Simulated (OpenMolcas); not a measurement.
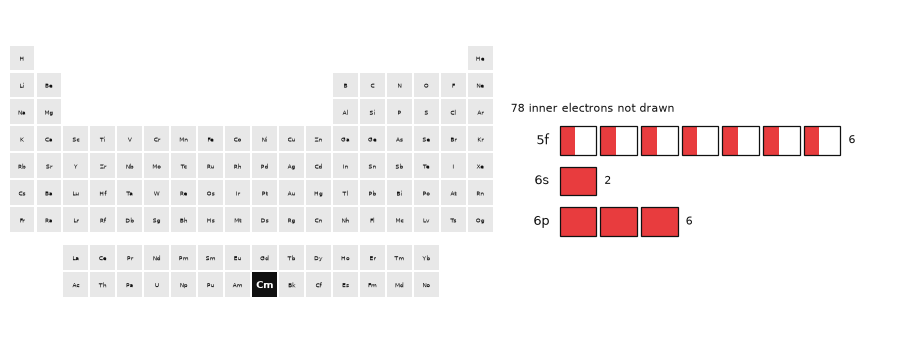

Left, the place of curium in the periodic table; right, the outer shells of the leading configuration of the lowest level: a box for each of the 2l + 1 orbitals, shaded by the share of the shell that is filled, with the electron count at the right.

Cm⁴⁺ complex: multiconfigurational calculation (part 1 of 2)

- system: Cm⁴⁺ with 6 ligands (H2O; octahedron, 2.21 Å), with no charges around it.
- method: state-averaged CASSCF, active space 6 electrons in the shell 5f, basis ANO-RCC-VDZP on the metal and ANO-RCC-VDZP on the ligands, DKH2 scalar Hamiltonian, spin-orbit coupling by RASSI with atomic mean-field integrals (OpenMolcas)

**Input**
```
&GATEWAY
Coord
19

Cm 0.0 0.0 0.0
O 2.210000 0.000000 0.000000
H 2.786978 0.779741 0.000000
H 2.786978 -0.779741 0.000000
O 0.000000 2.210000 0.000000
H 0.000000 2.786978 0.779741
H 0.000000 2.786978 -0.779741
O -2.210000 0.000000 0.000000
H -2.786978 0.779741 0.000000
H -2.786978 -0.779741 0.000000
O 0.000000 -2.210000 0.000000
H 0.000000 -2.786978 0.779741
H 0.000000 -2.786978 -0.779741
O 0.000000 0.000000 2.210000
H 0.779741 0.000000 2.786978
H -0.779741 0.000000 2.786978
O 0.000000 0.000000 -2.210000
H 0.779741 0.000000 -2.786978
H -0.779741 0.000000 -2.786978
Basis=Cm.ANO-RCC-VDZP,H.ANO-RCC-VDZP,O.ANO-RCC-VDZP
Group=XYZ
NoMove
AngMom=0.0 0.0 0.0
AMFI
RICD
&SEWARD
&RASSCF
FileOrb=start.orb
Symmetry=1
Spin=7
nActEl=6 0 0
Inactive=36 37
Ras2=0 7
CIRoot=7 7 1
SDav=7
CIMx=300
Iter=150 100
PrWF=0.3
OrbListing=Nothing
MaxOrb=0
LevShft=1.0
>>> COPY $Project.JobIph JOB001
&RASSCF
FileOrb=start.orb
Symmetry=1
Spin=5
nActEl=6 0 0
Inactive=36 37
Ras2=0 7
CIRoot=140 140 1
SDav=140
CIMx=300
Iter=150 100
PrWF=0.3
OrbListing=Nothing
MaxOrb=0
CIOnly
LevShft=1.0
>>> COPY $Project.JobIph JOB002
&RASSCF
FileOrb=start.orb
Symmetry=1
Spin=3
nActEl=6 0 0
Inactive=36 37
Ras2=0 7
CIRoot=162 162 1
SDav=588
CIMx=300
Iter=150 100
PrWF=0.3
OrbListing=Nothing
MaxOrb=0
CIOnly
LevShft=1.0
>>> COPY $Project.JobIph JOB003
&RASSCF
FileOrb=start.orb
Symmetry=1
Spin=1
nActEl=6 0 0
Inactive=36 37
Ras2=0 7
CIRoot=162 162 1
SDav=490
CIMx=300
Iter=150 100
PrWF=0.3
OrbListing=Nothing
MaxOrb=0
CIOnly
LevShft=1.0
>>> COPY $Project.JobIph JOB004
&RASSI
NrOfJobIphs=3 7 88 73
1 2 3 4 5 6 7
1 2 3 4 5 6 7 8 9 10 11 12 13 14 15 16 17 18 19 20 21 22 23 24 25 26 27
28 29 30 31 32 33 34 35 36 37 38 39 40 41 42 43 44 45 46 47 48 49 50 51
52 53 54 55 56 57 58 59 60 61 62 63 64 65 66 67 68 69 70 71 72 73 74 75
76 77 78 79 80 81 82 83 84 85 86 87 88
1 2 3 4 5 6 7 8 9 10 11 12 13 14 15 16 17 18 19 20 21 22 23 24 25 26 27
28 29 30 31 32 33 34 35 36 37 38 39 40 41 42 43 44 45 46 47 48 49 50 51
52 53 54 55 56 57 58 59 60 61 62 63 64 65 66 67 68 69 70 71 72 73
IphNames
JOB001
JOB002
JOB003
EJob
SpinOrbit
DIPRint=1.0
SOCoupling=1000.0
Subsets=2
Property=9
'ANGMOM' 1 'ANGMOM' 2 'ANGMOM' 3 'MLTPL  1' 1 'MLTPL  1' 2 'MLTPL  1' 3
'AMFI' 1 'AMFI' 2 'AMFI' 3
SOProperty=3
'ANGMOM' 1 'ANGMOM' 2 'ANGMOM' 3
```

The file start.orb holds starting orbitals from an earlier step. A driver script formed the levels outside the program, from RASSI's spin-orbit matrix and the active-space energies, averaged over the components of each term or state.

Hardware: 1 thread of Arm Neoverse V1, 24 GiB of memory available, shared host.

Run as:
```bash
OMP_NUM_THREADS=1 MOLCAS_MEM=2457 MOLCAS_PROJECT=a pymolcas a.inp > a.log  # once for each step of the input, in one work folder
```

**Output (extracts)**
```
--- SEWARD ---
Basis set label: CM.ANO-RCC...8S7P5D3F1G.

      Electronic valence basis set:
      ------------------
      Associated Effective Charge  96.000000 au
      Associated Actual Charge     96.000000 au
      Nuclear Model: Point charge

      Shell  nPrim  nBasis  Cartesian Spherical Contaminant
         s      26       8        X
         p      23       7        X
         d      17       5                 X
         f      13       3                 X
         g       5       1                 X
                  Relativistic Douglas-Kroll-Hess integrals:
                    - DKH order of Hamiltonian: 2
                    - DKH order of Properties : 0
                  Atomic mean-field integrals
--- RASSCF ---
Wave function specifications:
      -----------------------------

      Number of closed shell electrons         146
      Number of electrons in active shells       6
      Max number of holes in RAS1 space          0
      Max nr of electrons in RAS3 space          0
      Number of inactive orbitals               73
      Number of active orbitals                  7
      Number of secondary orbitals             148
      Spin quantum number                      3.0
      State symmetry                             1
Orbital specifications:
      -----------------------

      Symmetry species                           1   2
                                                ag  au
      Frozen orbitals                            0   0
      Inactive orbitals                         36  37
      Active orbitals                            0   7
      RAS1 orbitals                              0   0
      RAS2 orbitals                              0   7
      RAS3 orbitals                              0   0
      Secondary orbitals                        78  70
      Deleted orbitals                           0   0
      Number of basis functions                114 114
      Number of CSFs                             7
      Number of root(s) required                 7
      Iter CI   SX   CI       RASSCF       Energy    max ROT     max BLB   max BLB  Level Ln srch  Step   QN
          iter iter root      energy       change     param      element    value   shift minimum  type update
 Nr of preliminary CI iterations:   1
      Total energies have been shifted. Add               -31000.00 au
        1   1   10    0  -645.68783344    0.00E+00   6.27E-02   21  51 1  3.14E-01*  1.10   0.00    SX    NO
        2   1   10    0  -646.06667165   -3.79E-01*  4.69E-02   32  50 1 -1.71E-01*  0.80   0.00    SX    NO
        3   1   10    0  -646.15767276   -9.10E-02* -2.52E-02   33  48 1  9.03E-02*  0.76   0.00    SX    NO
        4   1   10    0  -646.18060608   -2.29E-02* -1.18E-02   33  48 1  4.15E-02*  0.72   0.00    SX    NO
        5   1    9    0  -646.18702759   -6.42E-03* -1.15E-02   32  50 1 -2.00E-02*  0.71   2.05    LS   YES
        6   1    9    0  -646.18932438   -2.30E-03*  4.00E-03   18  54 1 -1.15E-02*  0.71   1.08    QN   YES
        7   1    8    0  -646.18974762   -4.23E-04* -2.27E-03   33  48 1 -4.62E-03*  0.70   1.09    QN   YES
        8   1    8    0  -646.18987323   -1.26E-04*  1.09E-03   32  50 1  2.51E-03*  0.70   1.48    LS   YES
        9   1    8    0  -646.18988802   -1.48E-05*  6.68E-04   32  50 1  1.50E-03*  0.71   1.00    QN   YES
       10   1    7    0  -646.18990354   -1.55E-05* -4.18E-04   31  57 1 -6.57E-04*  0.70   1.63    LS   YES
       11   1    7    0  -646.18990624   -2.70E-06*  2.72E-04   31  64 1  4.33E-04*  0.70   1.00    QN   YES
       12   1    6    0  -646.18990789   -1.65E-06*  1.34E-04   34  46 1 -1.72E-04*  0.70   1.49    LS   YES
       13   1    6    0  -646.18990809   -2.03E-07*  7.14E-05   16  52 1 -1.48E-04*  0.70   1.00    QN   YES
       14   1    6    0  -646.18990825   -1.63E-07*  4.05E-05   22  41 2 -5.56E-05   0.70   1.57    LS   YES
       15   1    6    0  -646.18990828   -2.44E-08* -3.62E-05   20  56 1  5.05E-05   0.70   1.00    QN   YES
       16   1    5    0  -646.18990830   -2.03E-08* -2.32E-05   20  56 1  2.30E-05   0.70   1.44    QN   YES
       17   1    4    0  -646.18990830   -4.46E-09   4.29E-06   31  74 1 -6.00E-06   0.70   1.16    QN   YES
      Convergence after 17 iterations
       18   1    4    0  -646.18990830   -2.66E-10   4.29E-06   31 109 1  1.53E-06   0.70   1.16    QN   YES
      Natural orbitals and occupation numbers for root  1
      sym 2:   1.000000   1.000000   1.000000   0.000000   1.000000   1.000000   1.000000
      Natural orbitals and occupation numbers for root  2
      sym 2:   0.000000   1.000000   1.000000   1.000000   1.000000   1.000000   1.000000
      Natural orbitals and occupation numbers for root  3
      sym 2:   1.000000   1.000000   1.000000   1.000000   0.000000   1.000000   1.000000
::    RASSCF root number  1 Total energy: -31646.19796518
::    RASSCF root number  2 Total energy: -31646.19796518
::    RASSCF root number  3 Total energy: -31646.19796518
::    RASSCF root number  4 Total energy: -31646.18439310
::    RASSCF root number  5 Total energy: -31646.18439310
::    RASSCF root number  6 Total energy: -31646.18439310
::    RASSCF root number  7 Total energy: -31646.18228328
--- RASSCF ---
Wave function specifications:
      -----------------------------

      Number of closed shell electrons         146
      Number of electrons in active shells       6
      Max number of holes in RAS1 space          0
      Max nr of electrons in RAS3 space          0
      Number of inactive orbitals               73
      Number of active orbitals                  7
      Number of secondary orbitals             148
      Spin quantum number                      2.0
      State symmetry                             1
Orbital specifications:
      -----------------------

      Symmetry species                           1   2
                                                ag  au
      Frozen orbitals                            0   0
      Inactive orbitals                         36  37
      Active orbitals                            0   7
      RAS1 orbitals                              0   0
      RAS2 orbitals                              0   7
      RAS3 orbitals                              0   0
      Secondary orbitals                        78  70
      Deleted orbitals                           0   0
      Number of basis functions                114 114
      Number of CSFs                           140
      Number of root(s) required               140
      Iter CI   SX   CI       RASSCF       Energy    max ROT     max BLB   max BLB  Level Ln srch  Step   QN
          iter iter root      energy       change     param      element    value   shift minimum  type update
 Nr of preliminary CI iterations:   1
        1   1    0    0-31646.01835767    0.00E+00   0.00E+00   39  46 2 -1.31E-02*  0.00   0.00    SX    NO
      Natural orbitals and occupation numbers for root  1
      sym 2:   0.563932   0.833275   0.965989   0.659755   1.143310   0.701940   1.131799
      Natural orbitals and occupation numbers for root  2
      sym 2:   0.562061   0.848072   1.140472   0.702110   0.648279   1.120752   0.978254
      Natural orbitals and occupation numbers for root  3
      sym 2:   0.664739   0.858035   1.129517   0.668257   0.978764   0.569723   1.130966
::    RASSCF root number  1 Total energy: -31646.10781129
::    RASSCF root number  2 Total energy: -31646.10781129
::    RASSCF root number  3 Total energy: -31646.10781129
::    RASSCF root number  4 Total energy: -31646.10473811
::    RASSCF root number  5 Total energy: -31646.10473811
::    RASSCF root number  6 Total energy: -31646.10083330
::    RASSCF root number  7 Total energy: -31646.10083330
::    RASSCF root number  8 Total energy: -31646.10083330
::    RASSCF root number  9 Total energy: -31646.09815343
::    RASSCF root number 10 Total energy: -31646.09815343
::    RASSCF root number 11 Total energy: -31646.09815343
::    RASSCF root number 12 Total energy: -31646.09734230
::    RASSCF root number 13 Total energy: -31646.09734230
::    RASSCF root number 14 Total energy: -31646.09419736
::    RASSCF root number 15 Total energy: -31646.09419736
::    RASSCF root number 16 Total energy: -31646.09419736
::    RASSCF root number 17 Total energy: -31646.08996796
::    RASSCF root number 18 Total energy: -31646.08996796
::    RASSCF root number 19 Total energy: -31646.08920057
::    RASSCF root number 20 Total energy: -31646.08912352
::    RASSCF root number 21 Total energy: -31646.08912352
::    RASSCF root number 22 Total energy: -31646.08912352
::    RASSCF root number 23 Total energy: -31646.08341179
::    RASSCF root number 24 Total energy: -31646.08325071
::    RASSCF root number 25 Total energy: -31646.08325071
::    RASSCF root number 26 Total energy: -31646.08325071
::    RASSCF root number 27 Total energy: -31646.08237002
::    RASSCF root number 28 Total energy: -31646.08237002
::    RASSCF root number 29 Total energy: -31646.08077713
::    RASSCF root number 30 Total energy: -31646.08077713
--- RASSCF ---
Wave function specifications:
      -----------------------------

      Number of closed shell electrons         146
      Number of electrons in active shells       6
      Max number of holes in RAS1 space          0
      Max nr of electrons in RAS3 space          0
      Number of inactive orbitals               73
      Number of active orbitals                  7
      Number of secondary orbitals             148
      Spin quantum number                      1.0
      State symmetry                             1
Orbital specifications:
      -----------------------

      Symmetry species                           1   2
                                                ag  au
      Frozen orbitals                            0   0
      Inactive orbitals                         36  37
      Active orbitals                            0   7
      RAS1 orbitals                              0   0
      RAS2 orbitals                              0   7
      RAS3 orbitals                              0   0
      Secondary orbitals                        78  70
      Deleted orbitals                           0   0
      Number of basis functions                114 114
      Number of CSFs                           588
      Number of root(s) required               162
      Iter CI   SX   CI       RASSCF       Energy    max ROT     max BLB   max BLB  Level Ln srch  Step   QN
          iter iter root      energy       change     param      element    value   shift minimum  type update
 Nr of preliminary CI iterations:   1
        1   1    0    0-31646.01185079    0.00E+00   0.00E+00   39  46 2 -1.84E-02*  0.00   0.00    SX    NO
      Natural orbitals and occupation numbers for root  1
      sym 2:   0.189687   0.482347   1.405071   0.501582   1.598481   0.372794   1.450038
      Natural orbitals and occupation numbers for root  2
      sym 2:   0.369744   0.484380   1.600231   0.189830   1.450757   0.502450   1.402609
      Natural orbitals and occupation numbers for root  3
      sym 2:   0.513980   0.469558   1.598122   0.372989   1.397393   0.189891   1.458067
::    RASSCF root number  1 Total energy: -31646.03956239
::    RASSCF root number  2 Total energy: -31646.03956239
::    RASSCF root number  3 Total energy: -31646.03956239
::    RASSCF root number  4 Total energy: -31646.03642370
::    RASSCF root number  5 Total energy: -31646.03642370
::    RASSCF root number  6 Total energy: -31646.03626109
::    RASSCF root number  7 Total energy: -31646.03626109
::    RASSCF root number  8 Total energy: -31646.03626109
::    RASSCF root number  9 Total energy: -31646.03446254
::    RASSCF root number 10 Total energy: -31646.03446254
::    RASSCF root number 11 Total energy: -31646.03446254
::    RASSCF root number 12 Total energy: -31646.03435311
::    RASSCF root number 13 Total energy: -31646.03341304
::    RASSCF root number 14 Total energy: -31646.03341304
::    RASSCF root number 15 Total energy: -31646.03341304
::    RASSCF root number 16 Total energy: -31646.03280748
::    RASSCF root number 17 Total energy: -31646.03280748
::    RASSCF root number 18 Total energy: -31646.03280748
::    RASSCF root number 19 Total energy: -31646.03198161
::    RASSCF root number 20 Total energy: -31646.03198161
::    RASSCF root number 21 Total energy: -31646.03198160
::    RASSCF root number 22 Total energy: -31646.03006854
::    RASSCF root number 23 Total energy: -31646.03006854
::    RASSCF root number 24 Total energy: -31646.02951506
::    RASSCF root number 25 Total energy: -31646.02917520
::    RASSCF root number 26 Total energy: -31646.02917520
::    RASSCF root number 27 Total energy: -31646.02917520
::    RASSCF root number 28 Total energy: -31646.02841759
::    RASSCF root number 29 Total energy: -31646.02807517
::    RASSCF root number 30 Total energy: -31646.02807517
--- RASSCF ---
Wave function specifications:
      -----------------------------

      Number of closed shell electrons         146
      Number of electrons in active shells       6
      Max number of holes in RAS1 space          0
      Max nr of electrons in RAS3 space          0
      Number of inactive orbitals               73
      Number of active orbitals                  7
      Number of secondary orbitals             148
      Spin quantum number                      0.0
      State symmetry                             1
Orbital specifications:
      -----------------------

      Symmetry species                           1   2
                                                ag  au
      Frozen orbitals                            0   0
      Inactive orbitals                         36  37
      Active orbitals                            0   7
      RAS1 orbitals                              0   0
      RAS2 orbitals                              0   7
      RAS3 orbitals                              0   0
      Secondary orbitals                        78  70
      Deleted orbitals                           0   0
      Number of basis functions                114 114
      Number of CSFs                           490
      Number of root(s) required               162
      Iter CI   SX   CI       RASSCF       Energy    max ROT     max BLB   max BLB  Level Ln srch  Step   QN
          iter iter root      energy       change     param      element    value   shift minimum  type update
 Nr of preliminary CI iterations:   1
        1   1    0    0-31645.97037729    0.00E+00   0.00E+00   39  46 2 -2.11E-02*  0.00   0.00    SX    NO
      Natural orbitals and occupation numbers for root  1
      sym 2:   0.192498   0.178936   1.747857   0.192498   1.747857   0.192498   1.747857
      Natural orbitals and occupation numbers for root  2
      sym 2:   0.064642   0.516629   1.464127   0.542892   1.623889   0.359975   1.427846
      Natural orbitals and occupation numbers for root  3
      sym 2:   0.331443   0.549318   1.435394   0.067228   1.651842   0.536028   1.428748
::    RASSCF root number  1 Total energy: -31646.01189391
::    RASSCF root number  2 Total energy: -31646.00883438
::    RASSCF root number  3 Total energy: -31646.00883438
::    RASSCF root number  4 Total energy: -31646.00883438
::    RASSCF root number  5 Total energy: -31646.00580818
::    RASSCF root number  6 Total energy: -31646.00580817
::    RASSCF root number  7 Total energy: -31646.00326503
::    RASSCF root number  8 Total energy: -31646.00310725
::    RASSCF root number  9 Total energy: -31646.00310725
::    RASSCF root number 10 Total energy: -31646.00310725
::    RASSCF root number 11 Total energy: -31646.00026300
::    RASSCF root number 12 Total energy: -31646.00026300
::    RASSCF root number 13 Total energy: -31646.00026300
::    RASSCF root number 14 Total energy: -31646.00017061
::    RASSCF root number 15 Total energy: -31645.99742961
::    RASSCF root number 16 Total energy: -31645.99742961
::    RASSCF root number 17 Total energy: -31645.99742961
::    RASSCF root number 18 Total energy: -31645.99664303
::    RASSCF root number 19 Total energy: -31645.99664303
::    RASSCF root number 20 Total energy: -31645.99664303
::    RASSCF root number 21 Total energy: -31645.99588843
::    RASSCF root number 22 Total energy: -31645.99588843
::    RASSCF root number 23 Total energy: -31645.99588843
::    RASSCF root number 24 Total energy: -31645.99427023
::    RASSCF root number 25 Total energy: -31645.99420427
::    RASSCF root number 26 Total energy: -31645.99420427
::    RASSCF root number 27 Total energy: -31645.99340340
::    RASSCF root number 28 Total energy: -31645.99340340
::    RASSCF root number 29 Total energy: -31645.99340340
::    RASSCF root number 30 Total energy: -31645.99306304
```

(Continued in part 2.) Outcome of the run: converged.

Timing: the OpenMolcas run behind this (19 atoms in its input) took 3.6 min of wall time on one thread of Arm Neoverse V1. The machine was shared with other jobs.
